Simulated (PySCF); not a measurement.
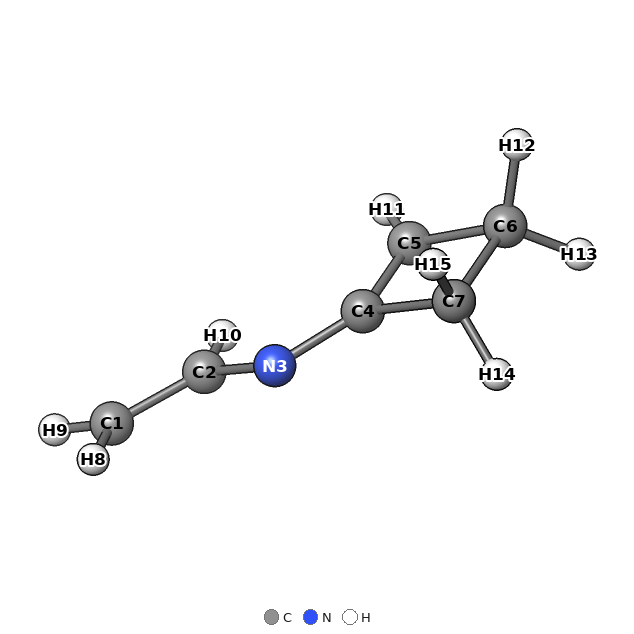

Charge 0, doublet. The computed structure is the end point of a GFN2-xTB optimisation. No frequency run is at hand to confirm it as a minimum. Method: UKS B3LYP, pcH-1 on C H N, non-relativistic (PySCF 2.14.0).

Give the isotropic hyperfine couplings (Fermi-contact term alone) of C1, C2, N3, C4, C5, C6, C7, H8, H9, H10, H11, H12, H13, H14, H15.

| atom | isotope | a_iso (MHz) |
| --- | --- | --- |
| C1 | 13C | 32.8 |
| C2 | 13C | −35.6 |
| N3 | 14N | 17.0 |
| C4 | 13C | −42.0 |
| C5 | 13C | 52.2 |
| C6 | 13C | −20.5 |
| C7 | 13C | 5.5 |
| H8 | 1H | −25.5 |
| H9 | 1H | −26.4 |
| H10 | 1H | 8.0 |
| H11 | 1H | −35.2 |
| H12 | 1H | 69.5 |
| H13 | 1H | 71.9 |
| H14 | 1H | −14.2 |
| H15 | 1H | −15.9 |

The PySCF run behind this (15 atoms in its input) took 58 s on one thread of Arm Neoverse V1, with a peak memory of 1 GiB. The host was shared, so the time is rough.
